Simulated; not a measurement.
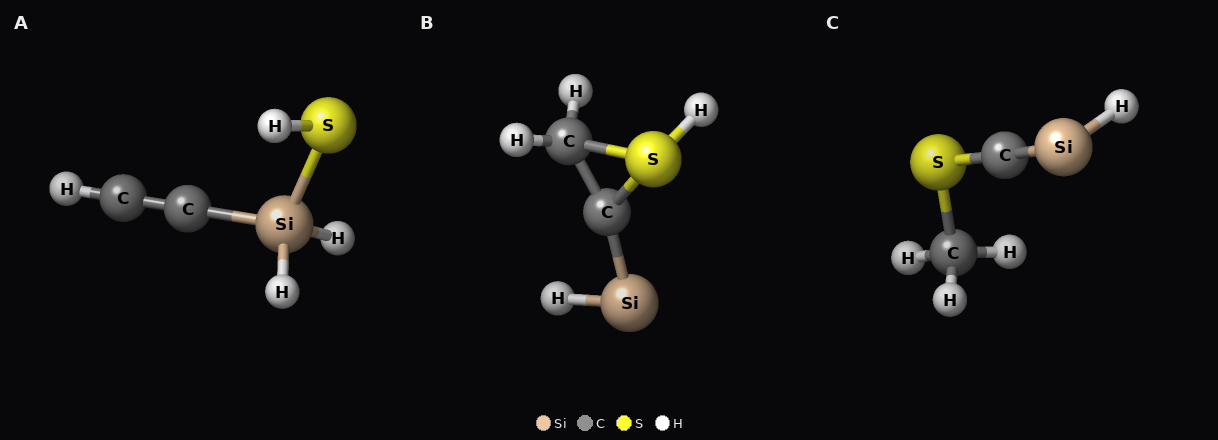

3 stationary structures of one formula. Geometries: PBE0-D4/def2-TZVP. Electronic energies: RHF-CCSD(T) (frozen core)/def2-TZVPP, without zero-point energy. No frequency run is at hand to confirm each as a minimum. Each is one conformer, not always the lowest.

### Which is lowest in energy, and by how much?

A is lowest (C1); C lies 2.197 eV above it (C1), B lies 3.196 eV above it (C1).

Cost: 3 timed runs behind this (CCSD(T)/def2-TZVPP; inputs of 8 atoms) took 53 to 98 s of wall time each, on 2 threads of Arm Neoverse V1. The hosts were shared, and the program was a development build.
